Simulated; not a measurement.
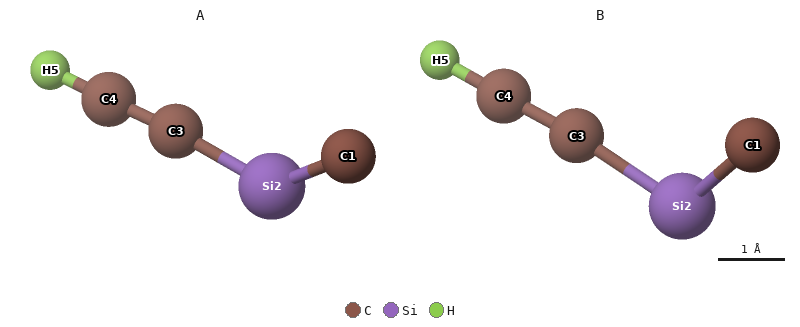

Two geometries of C3HSi (multiplicity 2), drawn at one scale. One is the start of a relaxation, the other its converged end. The picture is a ball-and-stick view, seen at a tilt.

Computed with an electronic-structure code, UKS PBE-D4/def2-SVP. Settings: force threshold 0.03 eV/Å; at most 250 steps.

Which of the two is the end point?

Answer. Structure A is the relaxed one. The energy falls by 1.469 eV in 7 geometry steps. The largest force component goes from 4.9 to 0.021 eV/Å. The atom that moves furthest after the best rigid fit is Si2 (0.35 Å). By element the largest moves are Si 0.35 Å, C 0.24 Å, H 0.22 Å. Among the contacts that change: C1–Si2 2.000 → 1.728 Å, Si2–C3 2.023 → 1.800 Å, C3–C4 1.356 → 1.235 Å, C4–H5 1.195 → 1.084 Å. Among the angles between lasting bonds that change: C1–Si2–C3 112.9° → 131.8°.

Cost: the run behind this (5 atoms in its input) needed 26 s of wall time on 2 threads of Arm Neoverse V1. Command: `dft run in.yaml --threads 2 --pin off --events-out ev --progress --plain --max-ram 4352MiB`. The host was shared, so the time is rough. The program was a development build.
